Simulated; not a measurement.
## H-terminated Si(111) with 1 oxygen atom in back bonds of a 2×2 cell: bands and core levels

Aim: core-level components, unfolded bands and work function of H-terminated Si(111) with 1 oxygen atom in back bonds of a 2×2 cell.

Calculated with an electronic-structure code; DFT, PBE, plane-wave PAW, scalar-relativistic; PAW set soft_1.

**1. Set-up**

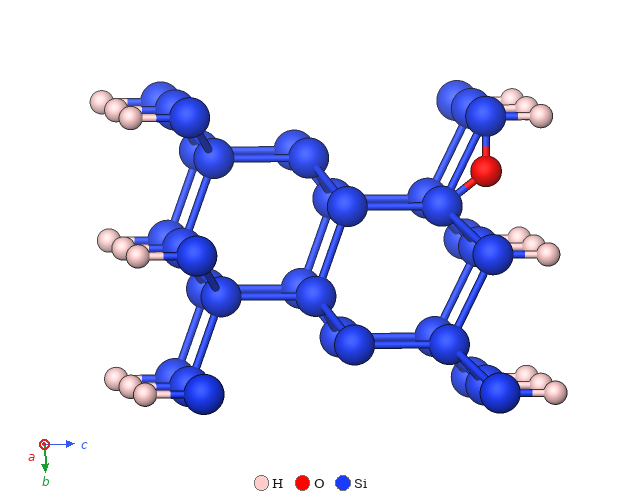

The cell as given, from the side, with the c axis across the page (hydrogen pink, oxygen red, silicon blue). Some periodic images of atoms are drawn too.

The cell holds 33 atoms: 8 H, 1 O and 24 Si. Cell: a = 7.679 Å, b = 7.679 Å, c = 24.184 Å, α = 90.0°, β = 90.0°, γ = 60.0°. It derives from Si. How the cell was made: terminated face; group: H; share of top atoms: 1; rest: H; oxygen in back bonds: 1; lower face: H. Regions: ad, 5 atoms (4 H and 1 O); L1, 4 atoms (4 Si); L2, 4 atoms (4 Si); L3, 4 atoms (4 Si); mid, 4 atoms (4 Si); rest, 12 atoms (8 Si and 4 H). Vacuum lies along c.

**2. Relaxation**

The cut or typed positions aren't at rest, and spectra shift with geometry, so the relaxation comes first. 12 atoms are held to stand for the bulk. A dipole correction cancels the field between unlike faces.

Contents of input.yaml:

```yaml
crystal:
  lattice:
    - [7.6791796437, 0.0, 0.0]
    - [3.8395898218, 6.6503646517, 0.0]
    - [0.0, 0.0, 24.1837769138]
  atoms:
    - { symbol: H, position: [0.0, 0.0, 0.710549761] }
    - { symbol: H, position: [0.5, 0.0, 0.710549761] }
    - { symbol: H, position: [0.0, 0.5, 0.710549761] }
    - { symbol: H, position: [0.5, 0.5, 0.710549761] }
    - { symbol: O, position: [0.897870705, 0.20425859, 0.654236122] }
    - { symbol: Si, position: [0.0, 0.0, 0.653900215] }
    - { symbol: Si, position: [0.5, 0.0, 0.653900215] }
    - { symbol: Si, position: [0.0, 0.5, 0.653900215] }
    - { symbol: Si, position: [0.5, 0.5, 0.653900215] }
    - { symbol: Si, position: [0.833333333, 0.333333333, 0.609086991] }
    - { symbol: Si, position: [0.333333333, 0.333333333, 0.609086991] }
    - { symbol: Si, position: [0.833333333, 0.833333333, 0.609086991] }
    - { symbol: Si, position: [0.333333333, 0.833333333, 0.609086991] }
    - { symbol: Si, position: [0.833333333, 0.333333333, 0.511862353] }
    - { symbol: Si, position: [0.333333333, 0.333333333, 0.511862353] }
    - { symbol: Si, position: [0.833333333, 0.833333333, 0.511862353] }
    - { symbol: Si, position: [0.333333333, 0.833333333, 0.511862353] }
    - { symbol: Si, position: [0.166666667, 0.166666667, 0.47945414] }
    - { symbol: Si, position: [0.666666667, 0.166666667, 0.47945414] }
    - { symbol: Si, position: [0.166666667, 0.666666667, 0.47945414] }
    - { symbol: Si, position: [0.666666667, 0.666666667, 0.47945414] }
    - { symbol: Si, position: [0.166666667, 0.166666667, 0.382229501] }
    - { symbol: Si, position: [0.666666667, 0.166666667, 0.382229501] }
    - { symbol: Si, position: [0.166666667, 0.666666667, 0.382229501] }
    - { symbol: Si, position: [0.666666667, 0.666666667, 0.382229501] }
    - { symbol: Si, position: [0.0, 0.0, 0.349821288] }
    - { symbol: Si, position: [0.5, 0.0, 0.349821288] }
    - { symbol: Si, position: [0.0, 0.5, 0.349821288] }
    - { symbol: Si, position: [0.5, 0.5, 0.349821288] }
    - { symbol: H, position: [0.0, 0.0, 0.289450239] }
    - { symbol: H, position: [0.5, 0.0, 0.289450239] }
    - { symbol: H, position: [0.0, 0.5, 0.289450239] }
    - { symbol: H, position: [0.5, 0.5, 0.289450239] }
kpoints:
  mp_grid: { grid: [3, 3, 1] }
scf:
  occupations: { method: fermi_dirac, width: 0.02 }
  n_extra_bands: 23
hamiltonian:
  xc: pbe
  pseudopotentials: { kind: paw, paw: { folder: soft_1 } }
output:
  forces: true
  write_potential: true
  volumetric_format: []
efield:
  axis: 3
  dipole_correction: true
relax:
  f_tol: 0.03
  max_steps: 70
  constraints: [{ sites: [21, 22, 23, 24, 25, 26, 27, 28, 29, 30, 31, 32] }]
```

The run is started by

```
> dft run input.yaml --threads 4 --pin off --max-ram 11264MiB --backend cpu --events-out ev --progress --plain --runs-dir out
```

Numbers of over 12 decimals in the logs are rounded to 6 here.

Output:

```text
scf.n_extra_bands = 23 over 55 filled bands (N_el = 110.0): the run solves 78 bands
Engine: dft, x86_64-unknown-linux-gnu
Pseudopotentials: kind: paw
Pseudopotential: H, paw, valence charge 1, recommended cutoff 420 eV (normal), soft_1/H.paw
Pseudopotential: O, paw, valence charge 6, recommended cutoff 420 eV (normal), soft_1/O.paw
Pseudopotential: Si, paw, valence charge 4, recommended cutoff 420 eV (normal), soft_1/Si.paw
Functional definition: PBE
  parameter kappa = 0.804
  parameter beta = 0.066725
  exchange = pbe_x(kappa = kappa, mu = beta*pi^2/3)
  correlation = pbe_c(beta = beta)
Crystal: 33 atoms, lattice volume = 1235.050 Å³
Basis set: ecut = 420 eV, 24063 PW (Γ), exchange–correlation on 108×108×324 points (8 copies of the dense FFT grid, shifted against one another)
Bands: 78, of which v1, the nominal top of the filled ones, is band 55 counted from 1 (54 counted from 0)
Symmetry: 2 space group operations
Space group: Cm (ITA 8), of the structure as read, at distance tolerance 1.1e-4 Å
k-points: 4 of 9 (time reversal used)
Non-local potential: H, projectors of the file, l = 0: 2, l = 1: 1
Non-local potential: O, projectors of the file, l = 0: 2, l = 1: 2, l = 2: 1
Non-local potential: Si, projectors of the file, l = 0: 2, l = 1: 2, l = 2: 1
PAW form: soft (Blöchl's): semilocal exchange-correlation on the pseudo side does not see the compensation charge
PAW one-centre angular grid: H, 110 points (default); XC on 64 Gauss nodes
PAW one-centre angular grid: O, 110 points (default); XC on 64 Gauss nodes
PAW one-centre angular grid: Si, 110 points (default); XC on 64 Gauss nodes
Initial density: superposition of atomic densities (neutral atoms: chi_scale 0, normalization atom)
Initial wavefunctions: pseudopotential atomic-orbital guess
Functional: x = pbe(κ = 0.804, μ = 0.219515), c = pbe(β = 0.066725)
SCF iter   1: F=—  HF=-15954.423737 eV  |F-HF|=—  |Δ(HF+E_count)|=         —  Δρ=5.15e-2  dr2=2.82e1  ethr=3.10e-3  p=0.000 e·Å  D=6.60e-9 V/Å  ΔV_dip=-0.00 eV  dr2_dipole=6.83e-2  V_vac-E_F(+/−)=6.03/6.03 eV  ⟨swp⟩=10.2  Hψ=2134  notcnv=0  defer=12
efield: sawtooth ramp at fractional position 0.9500 (placed from the atoms, in the widest stretch of the axis that holds none; the zero of the levels goes with the place), width 0.1000; the density the first Hamiltonian is built on has a dipole p = 0.000 e·Å; the dipole correction subtracts the counter field D = 6.60e-9 V/Å, which shifts the + side's vacuum level by -0.00 eV against the − side's; the planar-averaged density in the ramp window peaks in size at 2.9e-6 e/Å³
preconditioner: auto → Resta (q_TF=auto, 1.823 Å⁻¹)  ε∞=2.7  [insulator: Δε(μ)=1.030 eV  Ē_g=8.275 eV  σ=0.020 eV  W_gap=1.00  n_scr=134 (ndim 8)  ℏωp=10.9 eV  f_vac=0.475  D(μ)=0.00/eV (n_scr^D=0)  ε∞_Penn≈2.7  vacuum switching on, ρ_ref=5.0e-3 e/Å³]
SCF iter   2: F=—  HF=-15947.147031 eV  |F-HF|=—  |Δ(HF+E_count)|=    7.28e0  Δρ=2.14e-2  dr2=5.63e0  ethr=3.10e-3  p=-0.170 e·Å  D=-2.49e-2 V/Å  ΔV_dip=0.60 eV  dr2_dipole=1.38e-1  V_vac-E_F(+/−)=5.56/4.96 eV  ⟨swp⟩=4.5  Hψ=923  notcnv=0  defer=62
SCF iter   3: F=—  HF=-15945.949257 eV  |F-HF|=—  |Δ(HF+E_count)|=    1.20e0  Δρ=8.32e-3  dr2=1.87e0  ethr=3.10e-3  p=0.209 e·Å  D=3.06e-2 V/Å  ΔV_dip=-0.74 eV  dr2_dipole=4.53e-1  V_vac-E_F(+/−)=4.01/4.75 eV  ⟨swp⟩=4.2  Hψ=688  notcnv=0  defer=59
SCF iter   4: F=—  HF=-15945.749422 eV  |F-HF|=—  |Δ(HF+E_count)|=   2.00e-1  Δρ=2.73e-3  dr2=1.20e0  ethr=1.70e-3  p=-0.239 e·Å  D=-3.50e-2 V/Å  ΔV_dip=0.85 eV  dr2_dipole=5.99e-1  V_vac-E_F(+/−)=4.34/3.49 eV  ⟨swp⟩=4.5  Hψ=618  notcnv=0  defer=61
SCF iter   5: F=—  HF=-15945.634289 eV  |F-HF|=—  |Δ(HF+E_count)|=   1.15e-1  Δρ=1.25e-3  dr2=2.69e-2  ethr=1.09e-3  p=-0.014 e·Å  D=-1.98e-3 V/Å  ΔV_dip=0.05 eV  dr2_dipole=8.23e-6  V_vac-E_F(+/−)=3.90/3.85 eV  ⟨swp⟩=3.8  Hψ=396  notcnv=0  defer=60
SCF iter   6: F=—  HF=-15945.644585 eV  |F-HF|=—  |Δ(HF+E_count)|=   1.03e-2  Δρ=6.03e-4  dr2=9.44e-3  ethr=2.44e-5  p=-0.015 e·Å  D=-2.23e-3 V/Å  ΔV_dip=0.05 eV  dr2_dipole=2.09e-4  V_vac-E_F(+/−)=3.77/3.71 eV  ⟨swp⟩=3.5  Hψ=533  notcnv=0  defer=60
SCF iter   7: F=—  HF=-15945.646299 eV  |F-HF|=—  |Δ(HF+E_count)|=   1.71e-3  Δρ=1.76e-4  dr2=1.65e-3  ethr=8.58e-6  p=-0.016 e·Å  D=-2.34e-3 V/Å  ΔV_dip=0.06 eV  dr2_dipole=4.67e-4  V_vac-E_F(+/−)=3.75/3.69 eV  ⟨swp⟩=3.0  Hψ=507  notcnv=0  defer=60
SCF iter   8: F=—  HF=-15945.646338 eV  |F-HF|=—  |Δ(HF+E_count)|=   3.88e-5  Δρ=6.10e-5  dr2=1.30e-4  ethr=1.50e-6  p=-0.011 e·Å  D=-1.66e-3 V/Å  ΔV_dip=0.04 eV  dr2_dipole=4.44e-5  V_vac-E_F(+/−)=3.73/3.69 eV  ⟨swp⟩=2.2  Hψ=333  notcnv=0  defer=60
SCF iter   9: F=-15945.646356 eV  HF=-15945.646360 eV  |F-HF|=4.50e-6  |Δ(HF+E_count)|=   2.25e-5  Δρ=1.58e-5  dr2=8.07e-6  ethr=2.05e-8  p=-0.008 e·Å  D=-1.23e-3 V/Å  ΔV_dip=0.03 eV  dr2_dipole=1.31e-7  V_vac-E_F(+/−)=3.72/3.69 eV  ⟨swp⟩=12.0  Hψ=2837  notcnv=0
SCF 1 converged in 9 iterations: F = -15945.646356 eV  dr2 = 8.07e-6
  greatest PAW one-centre occupation: 0.912 electrons in one spin orbital (limit 2), on the O atom at site 4 (counted from 0), in its partial waves of l = 0
relax step   1: F+E_penalty+E_count = -15945.64635554 eV  Δ(F+E_penalty+E_count) = +0.000e0 eV  max|allowed force component| = 2.155e1 eV/Å  Δτ_max = 0.0000 Å  (9 SCF iters, dr2 threshold 2.25e-5 eV, accepted)
Initial density: handed on by an earlier stage of this run
Initial wavefunctions: those handed on with the density
iter 1 solved again at ethr=6.33e-4 eV; its pass at ethr=3.10e-3 eV (dr2=6.96e-1 eV) is discarded
SCF iter   1: F=—  HF=-15951.167976 eV  |F-HF|=—  |Δ(HF+E_count)|=         —  Δρ=9.90e-3  dr2=7.60e-1  ethr=6.33e-4  p=-0.008 e·Å  D=-1.23e-3 V/Å  ΔV_dip=0.03 eV  dr2_dipole=1.86e-3  V_vac-E_F(+/−)=3.90/3.87 eV  ⟨swp⟩=1.5  Hψ=1412  notcnv=0  defer=55
efield: sawtooth ramp at fractional position 0.9500 (handed on by an earlier solve), width 0.1000; the density the first Hamiltonian is built on has a dipole p = -0.008 e·Å; the dipole correction subtracts the counter field D = -1.23e-3 V/Å, which shifts the + side's vacuum level by +0.03 eV against the − side's; the planar-averaged density in the ramp window peaks in size at 3.9e-6 e/Å³
eigensolver tolerance schedule calibrated: the retry pair's looser diagonalisation under-reported the residual by θ = 0.08 (0.12/decade); ethr = c·dr2/N_el runs at the constant in force after the calibration composes with the one it found (an armed cap, an earlier calibration), c = 6.7e-2
[...]
preconditioner: auto → Resta (q_TF=auto, 1.823 Å⁻¹)  ε∞=2.9  [insulator: Δε(μ)=1.116 eV  Ē_g=7.942 eV  σ=0.020 eV  W_gap=1.00  n_scr=134 (ndim 8)  ℏωp=11.0 eV  f_vac=0.510  D(μ)=0.00/eV (n_scr^D=0)  ε∞_Penn≈2.9  vacuum switching on, ρ_ref=4.6e-3 e/Å³]
SCF iter   2: F=—  HF=-15953.259125 eV  |F-HF|=—  |Δ(HF+E_count)|=   1.29e-4  Δρ=2.84e-6  dr2=9.24e-8  ethr=9.09e-11  p=-0.080 e·Å  D=-1.17e-2 V/Å  ΔV_dip=0.28 eV  dr2_dipole=1.18e-8  V_vac-E_F(+/−)=4.45/4.17 eV  ⟨swp⟩=9.2  Hψ=2476  notcnv=0
SCF iter   3: F=-15953.259125 eV  HF=-15953.259125 eV  |F-HF|=7.82e-9  |Δ(HF+E_count)|=   1.41e-8  Δρ=1.52e-6  dr2=2.76e-8  ethr=8.40e-11  p=-0.080 e·Å  D=-1.18e-2 V/Å  ΔV_dip=0.28 eV  dr2_dipole=2.15e-9  V_vac-E_F(+/−)=4.45/4.17 eV  ⟨swp⟩=8.0  Hψ=2155  notcnv=0
SCF 11 converged in 3 iterations: F = -15953.259125 eV  dr2 = 2.76e-8
relax step  11: F+E_penalty+E_count = -15953.25912455 eV  Δ(F+E_penalty+E_count) = -1.291e-7 eV  max|allowed force component| = 1.897e-2 eV/Å  Δτ_max = 0.0000 Å  (3 SCF iters, accepted)
NSCF: frozen V_eff on 4 k-points
the band table was solved once a step of the walk had ended and its energy, with any forces and stress, was formed, with the checks that follow a solve (2247 applications of the Hamiltonian). They found nothing against the state; the energy, forces and stress were not computed again (output.eigenvalues in the input reference)
WARN: The output density's exchange-correlation potential varies sharply where the density is thin. Do not read a vacuum level from v_tot or v_xc, or from such a field of the output density. On a cell that repeats whose density bears no net charge and no dipole along the vacuum's axis use v_es (v_loc + v_h of the components); under efield.dipole_correction with no amplitude use v_es + v_field, which holds any externa [...]
SCF converged after 3 iterations
Free energy (F): -15953.259125 eV
Harris-Foulkes:  -15953.259125 eV  (|F-HF|=7.82e-9)
Internal energy: -15953.259125 eV  (E = F + TS)
E sigma→0 (E₀):  -15953.259125 eV
Fermi energy:    0.111515 eV
Dipole field:    D = -0.011732 V/Å  (p = -0.080076 e·Å, saw-weighted, corrected)
Work function:   Φ+ = 4.4518 eV   Φ− = 4.1680 eV
Levels:          The Fermi level and band energies are counted from a zero that moves with the ramp; work functions are not
--- Per-component energies (eV) ---
  E_band       = -617.632239
  E_kinetic    = 1257.370790
  E_local      = -29703.267751  (includes V_loc(G=0)·N_el)
  E_nonlocal   = 605.886773
  E_hartree    = 14319.264018
  E_xc         = -1496.200728
  E_vxc        = -1326.603800  (∫ρ·V_xc dr)
  E_paw        = -12447.310960  (= ΣΔE_a)
  E_vpaw       = -89.727260  (= ΣTr[D̂ρ^β])
  E_aug_tail   = -0.006169  (compensation charges beyond the density's cutoff)
  E_efield     = 0.000470  (sawtooth field / dipole correction)
  E_vefield    = 0.185059  (∫n·V_field dr)
  E_ewald      = 11511.004433
  E_smearing   = -0.000000  (= −TS)
  E_closure    = -0.000000  (closes the sum)
  Σ components = -15953.259125   (vs F -15953.259125, Δ=0.00e0)
--- Forces (eV/Å), atoms counted from 1 ---
  atom   1  H      0.00000000    -0.00691521     0.00272689
  atom   2  H     -0.00000000     0.00040687    -0.00055848
  atom   3  H     -0.00144536    -0.00063688    -0.00177487
  atom   4  H      0.00144536    -0.00063688    -0.00177487
  atom   5  O     -0.00000000     0.01897341     0.00027645
  atom   6  Si     0.00000000    -0.00900726    -0.00174888
  atom   7  Si    -0.00000000     0.00085558     0.00215328
  atom   8  Si    -0.00109590    -0.00155223     0.00297516
  atom   9  Si     0.00109590    -0.00155223     0.00297516
  atom  10  Si    -0.00000000     0.00277607     0.00102772
  atom  11  Si     0.00000000    -0.00011661    -0.00443382
  atom  12  Si    -0.00098886    -0.00240131    -0.00103230
  atom  13  Si     0.00098886    -0.00240131    -0.00103230
  atom  14  Si    -0.00000000     0.00211295     0.00110506
  atom  15  Si     0.00000000    -0.00124376     0.00019585
  atom  16  Si     0.00220790     0.00037180     0.00145975
  atom  17  Si    -0.00220790     0.00037180     0.00145975
  atom  18  Si     0.00240645     0.00114363    -0.00262018
  atom  19  Si    -0.00240645     0.00114363    -0.00262018
  atom  20  Si     0.00000000    -0.00122418    -0.00006316
  atom  21  Si    -0.00000000     0.00045555    -0.00221507
  atom  22  Si    -0.04159245     0.07412736    -0.08939444
  atom  23  Si     0.04159245     0.07412736    -0.08939444
  atom  24  Si     0.00000000    -0.00362560    -0.14783004
  atom  25  Si     0.00000000    -0.14798370     0.02862499
  atom  26  Si     0.00000000    -0.00643290     0.84713907
  atom  27  Si    -0.00000000     0.02931542     0.93078319
  atom  28  Si    -0.00563823    -0.00679968     0.80718904
  atom  29  Si     0.00563823    -0.00679968     0.80718904
  atom  30  H     -0.00000000     0.00154960    -0.77290325
  atom  31  H      0.00000000    -0.02192228    -0.76308214
  atom  32  H      0.00625265     0.00680829    -0.77741421
  atom  33  H     -0.00625265     0.00680829    -0.77741421
  max |Σ_I F_I| component: 9.59e-5 eV/Å
--- Band table (eV) ---
  k-point 0: bands = [... 51 lower, -1.0724, -0.9023, -0.5202, -0.4478, 0.6684, 0.7728, 0.8120, 1.1573, ... 19 higher]
  k-point 1: bands = [... 51 lower, -1.5806, -1.4794, -0.9924, -0.5058, 0.8621, 1.1829, 1.6047, 1.6218, ... 19 higher]
  k-point 2: bands = [... 51 lower, -1.6408, -1.4930, -1.2575, -0.8980, 0.9332, 1.4645, 1.5676, 1.6980, ... 19 higher]
  k-point 3: bands = [... 51 lower, -1.6954, -1.6586, -1.5873, -1.1638, 1.5665, 2.0349, 2.1028, 2.2076, ... 19 higher]
--- Relaxed structure (11 steps of the walk, 11 accepted, 0 SCFs on fresh bases) ---
  F+E_penalty+E_count = -15953.25912455 eV   max|allowed force component| = 1.897e-2 eV/Å
  atoms:
    - { symbol: H, position: [0.080066, -0.160132, 0.709041] }
    - { symbol: H, position: [0.498965, 0.00207009, 0.704308] }
    - { symbol: H, position: [-0.00390468, 0.524685, 0.703868] }
    - { symbol: H, position: [0.479220, 0.524685, 0.703868] }
    - { symbol: O, position: [0.908238, 0.183524, 0.664607] }
    - { symbol: Si, position: [0.030178, -0.060355, 0.653458] }
    - { symbol: Si, position: [0.495833, 0.00833444, 0.642212] }
    - { symbol: Si, position: [-0.00375948, 0.518450, 0.641772] }
    - { symbol: Si, position: [0.485310, 0.518450, 0.641772] }
    - { symbol: Si, position: [0.818139, 0.363722, 0.616234] }
    - { symbol: Si, position: [0.329103, 0.341794, 0.610139] }
    - { symbol: Si, position: [0.826220, 0.843428, 0.607749] }
    - { symbol: Si, position: [0.330352, 0.843428, 0.607749] }
    - { symbol: Si, position: [0.837399, 0.325201, 0.516827] }
    - { symbol: Si, position: [0.332691, 0.334617, 0.512668] }
    - { symbol: Si, position: [0.831990, 0.833929, 0.511147] }
    - { symbol: Si, position: [0.334081, 0.833929, 0.511147] }
    - { symbol: Si, position: [0.166065, 0.167739, 0.479760] }
    - { symbol: Si, position: [0.666196, 0.167739, 0.479760] }
    - { symbol: Si, position: [0.166416, 0.667168, 0.479489] }
    - { symbol: Si, position: [0.670142, 0.659715, 0.480513] }
    - { symbol: Si, position: [0.166667, 0.166666667, 0.382229501] }
    - { symbol: Si, position: [0.666667, 0.166666667, 0.382229501] }
    - { symbol: Si, position: [0.166667, 0.666666667, 0.382229501] }
    - { symbol: Si, position: [0.666667, 0.666666667, 0.382229501] }
    - { symbol: Si, position: [0.0, 0.0, 0.349821288] }
    - { symbol: Si, position: [0.500000, 0, 0.349821288] }
    - { symbol: Si, position: [-5.551115123125783e-17, 0.500000, 0.349821288] }
    - { symbol: Si, position: [0.5, 0.500000, 0.349821288] }
    - { symbol: H, position: [0.0, 0.0, 0.289450239] }
    - { symbol: H, position: [0.500000, 0, 0.289450239] }
    - { symbol: H, position: [-5.551115123125783e-17, 0.500000, 0.289450239] }
    - { symbol: H, position: [0.5, 0.500000, 0.289450239] }
```

The job ended after 41 s (4 threads of AMD EPYC 9B45 (Zen 5), shared host; peak memory 2.1 GiB).

(Continued in part 2 of 4.)

[Logs are printed without paths, hosts, clocks, repeated set-up lines and the standing remarks that a program may print on its own settings, such as how far it seeks lower states.]

[Hosts, paths, dates, database ids (printed as entryN), source tags and the programs' standing remarks are cut or masked in the printed files.]

[Maps of the electrostatic potential energy from the program leave out the sawtooth potential of an applied field or a dipole correction, so their vacuum need not be flat; work functions include it.]
